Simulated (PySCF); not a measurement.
**Bk⁶⁴⁺: atomic calculation**

- system: Bk⁶⁴⁺, configuration 1s2 2s2 2p6 3s2 3p6 3d10 4s2 4p3, multiplicity 4.
- method: unrestricted HF, even-tempered 17s14p7d4f4g, spin-free X2C-1e, Gaussian nucleus (PySCF)

### Log (extracts)
```
damping factor = 0
level_shift factor = 0
DIIS = <class 'pyscf.scf.diis.CDIIS'>
diis_start_cycle = 1
diis_space = 10
diis_damp = 0
SCF conv_tol = 1e-09
SCF conv_tol_grad = None
number electrons alpha = 18  beta = 15
cycle= 1 E= -28522.2156654831  delta_E= -7.28e-12  |g|= 3.33e-06  |ddm|= 6.66e-06
converged SCF energy = -28522.2156654831  <S^2> = 3.7500104  2S+1 = 4.0000052
```

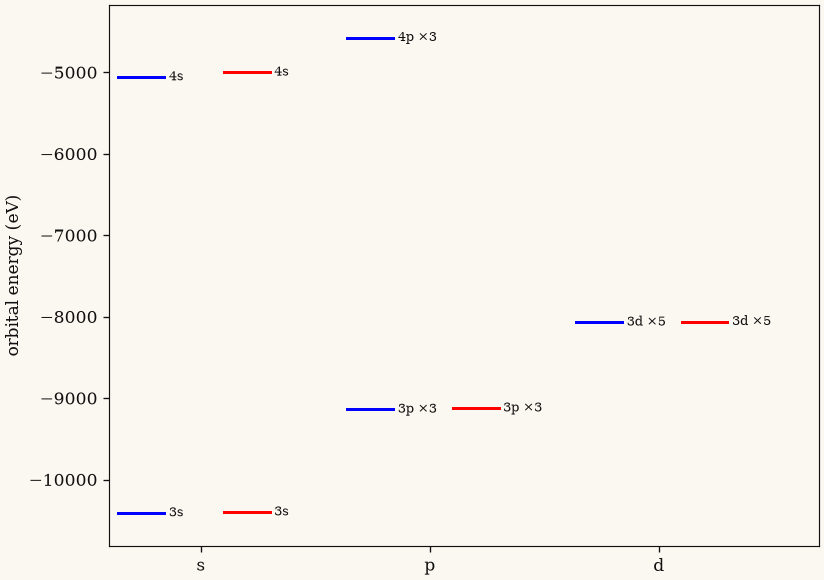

**Figure 1.** Orbital energies of the mean field, from the top down to −10.41 keV, by angular momentum, α spin at the left of each column and β at the right; ×n counts the orbitals under one label. The highest filled orbital is 4p α at −4576 eV, the lowest empty one p β at −4473 eV.

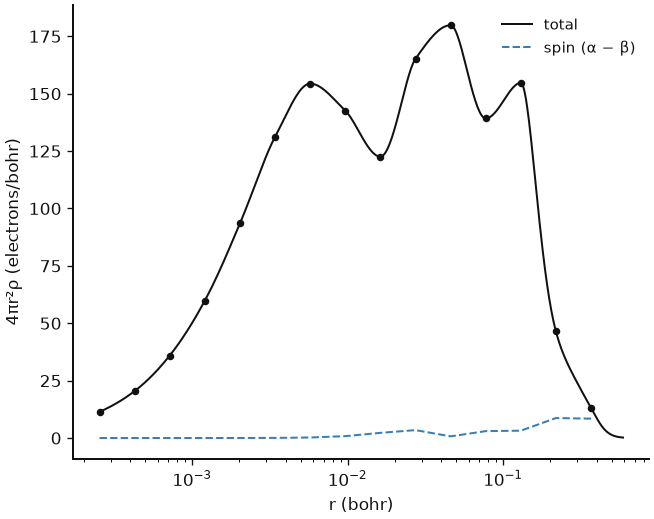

**Figure 2.** Spherically averaged radial density 4πr²ρ of the mean field and its spin part; markers are the stored points, which are sparse, and the line is a monotone interpolation between them. The largest stored value is 180 electrons/bohr at r = 0.046 bohr. Root-mean-square radii of the shells: 2s 0.0569, 3d 0.136, 3s 0.143, 3p 0.148, 4s 0.289, 4p 0.302 bohr.

### Input
```python
from pyscf import gto, scf, dft, mp, cc
mol = gto.M(atom="Bk 0 0 0", charge=64, spin=3, symmetry="D2h",
            basis=gto.etbs([(0, 17, 11, 2.5), (1, 14, 14, 2.5), (2, 7, 25, 2.5), (3, 4, 65, 2.7), (4, 4, 97, 2.7)]),
            nucmod="G")
mf = scf.UHF(mol).sfx2c1e()
mf.irrep_nelec = {'Ag': (6, 6), 'B1g': (1, 1), 'B2g': (1, 1), 'B3g': (1, 1), 'B1u': (3, 2), 'B2u': (3, 2), 'B3u': (3, 2)}
mf.kernel()
```

The script is an equivalent of what the driver set up; the driver started from orbitals of its own, so the log can be shorter than this script's would be, and it computed the properties (radii, ⟨L²⟩, response) afterwards. It held the occupations shell by shell, which the script's counts by irreducible representation don't always enforce.

### Results in brief

```
      quantity                      value
       outcome                  converged
  total energy        −28522.2157 hartree
          ⟨S²⟩                      3.750
SCF iterations                          1
      hardware  1 CPU thread, shared host
      CPU time     37 s (integrals apart)
```

### Notes

Radii and densities are those of the two-component orbitals, without the picture-change correction, so the innermost s shells come out slightly too small (about 1 % for 1s near Z = 40, more for heavier atoms).
